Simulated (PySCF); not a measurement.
The calculation's input:

```
{"job": {"kind": "inter", "xc": "wB97M-D3(BJ)", "basis": "def2-TZVPD", "pairs": false}, "charge": 0, "multiplicity": 1, "parts": [{"atoms": "0-3", "charge": 0, "multiplicity": 1}, {"atoms": "4-7", "charge": 0, "multiplicity": 1}]}
O     -0.638633     0.957037     0.568161
C     -0.183966    -0.097856     0.327787
F     -0.634661    -0.938982    -0.571654
F      0.943873    -0.571382     0.799282
N     -1.459263    -1.474615     2.153592
H     -2.441932    -1.263898     2.004756
H     -1.370050    -2.483470     2.228642
H     -1.199124    -1.076366     3.051320
```

Command:

```sh
OMP_NUM_THREADS=1 python cluster_run.py task.json out
```

Geometry: PBE0-D3(BJ)/def2-SVPD.

These are results of PySCF 2.14.0, wB97M-D3(BJ)/def2-TZVPD, SCF density, gas phase, not measurements.

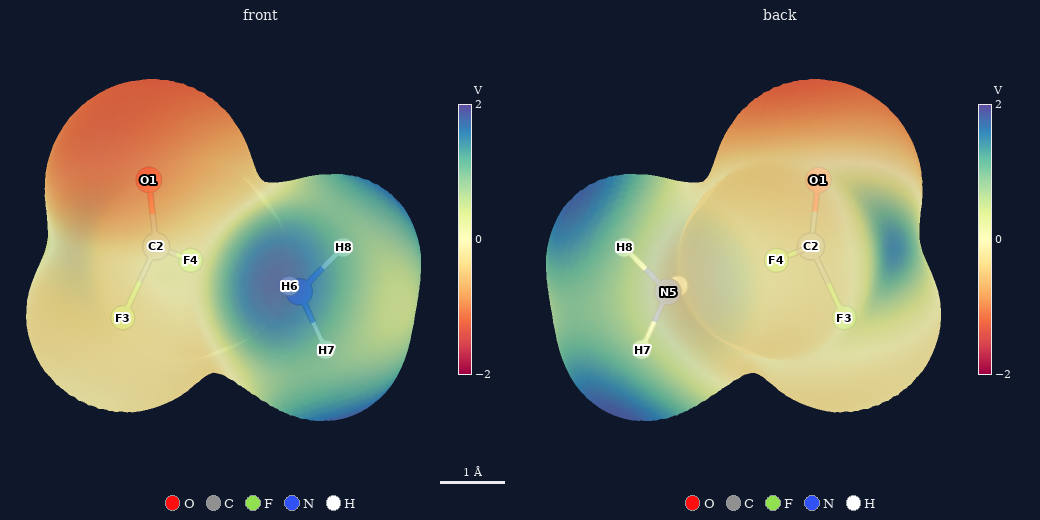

CF₂O···NH₃ (SMILES O=C(F)F.N). The electrostatic potential painted on the density surface at 0.002 e/bohr³, seen from the front and from behind; the colour scale runs from red (negative) to blue (positive).

Describe the electrostatic potential map.

Answer. The most negative region (about −1.3 V) lies over O1, the most positive (about +1.8 V) over H6, H7 and H8. O1 is a likely acceptor of a hydrogen bond.

How polar is the complex by this calculation?

Answer. Its dipole moment is 2.58 D.

The PySCF run behind this (8 atoms in its input) took 47 s of wall time on one thread of Arm Neoverse V2, with a peak memory of 0.66 GiB. The host was shared with other jobs.
